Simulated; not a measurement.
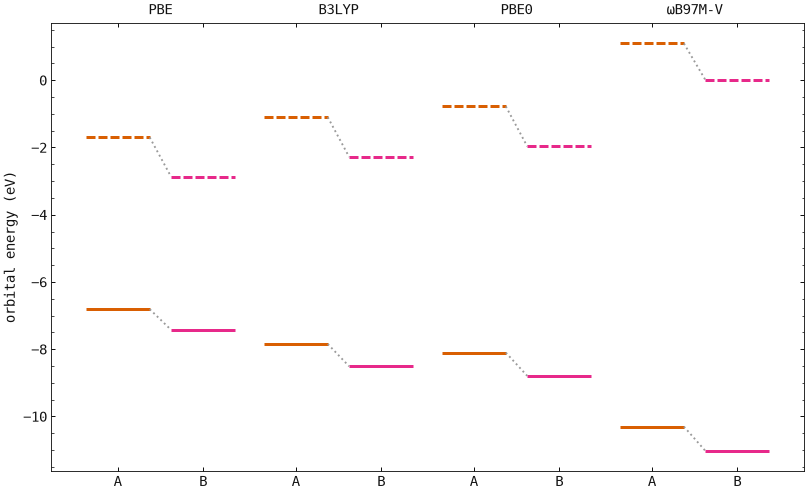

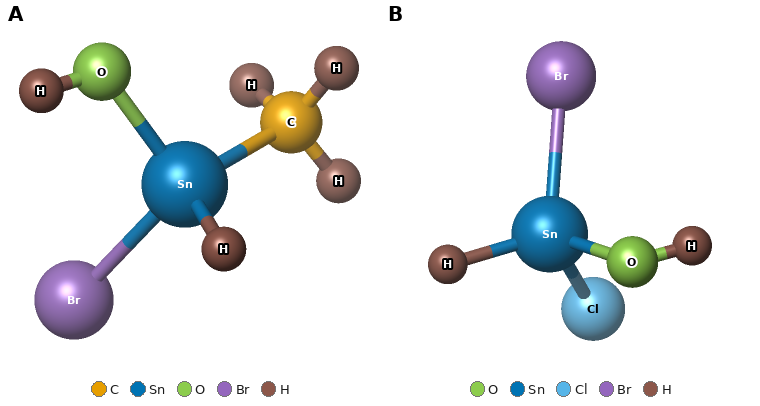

One change: A, CH₅BrOSn (SMILES [CH3][Sn@@H]([OH])[Br]), becomes B, SnH₂OBrCl (SMILES [OH][Sn@H]([Cl])[Br]). CH₃ on Sn is replaced by Cl. HOMO (solid) and LUMO (dashed) computed in def2-TZVPP at PBE0-D4/def2-TZVP geometries, both minima by their frequencies, gas phase. Empty levels above zero depend strongly on the basis.

> What does the change do to HOMO and LUMO?

PBE: the HOMO falls by 0.61 eV, the LUMO falls by 1.17 eV, and the separation goes from 5.11 to 4.55 eV. B3LYP: the HOMO falls by 0.66 eV, the LUMO falls by 1.18 eV, and the separation goes from 6.75 to 6.23 eV. PBE0: the HOMO falls by 0.69 eV, the LUMO falls by 1.19 eV, and the separation goes from 7.32 to 6.83 eV. ωB97M-V: the HOMO falls by 0.72 eV, the LUMO falls by 1.08 eV, and the separation goes from 11.40 to 11.03 eV.

> Do the functionals agree on the effect?

They agree on the direction for both levels; the HOMO shift lies between −0.72 and −0.61 eV and the LUMO shift between −1.19 and −1.08 eV, while the separations themselves differ by up to 6.5 eV between functionals.

Caveats: core potentials past krypton; spin-orbit coupling is left out, and with Sn it can shift these values.
